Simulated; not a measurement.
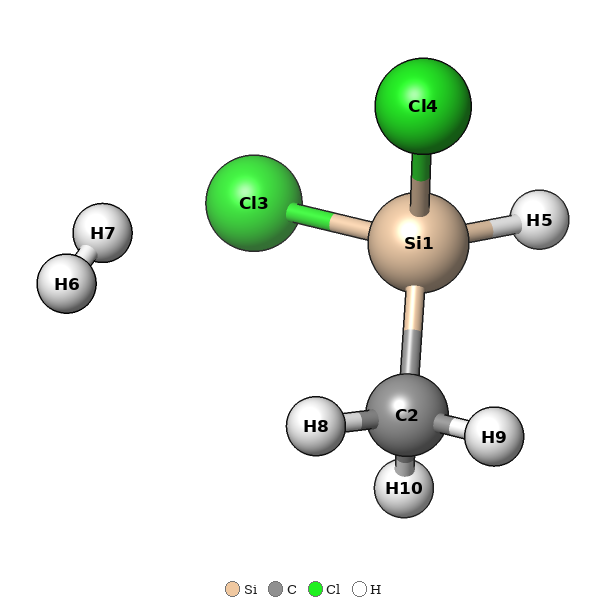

Computed geometry: PBE0-D4/def2-TZVP optimisation. No frequency run is at hand to confirm it as a minimum.

### How are the neighbours of atom 2 arranged?

C2 has 4 neighbours (Si1 at 1.85, H8 at 1.09, H9 at 1.09, H10 at 1.09 Å); the arrangement is tetrahedral.

### How are the neighbours of atom 1 arranged?

Si1 has 4 neighbours (C2 at 1.85, Cl3 at 2.05, Cl4 at 2.05, H5 at 1.48 Å); the arrangement is tetrahedral.

The PBE0-D4/def2-TZVP run behind this (10 atoms in its input) took 24 s of wall time on 4 threads of AMD EPYC 9R45. The host was shared, and the program was a development build.
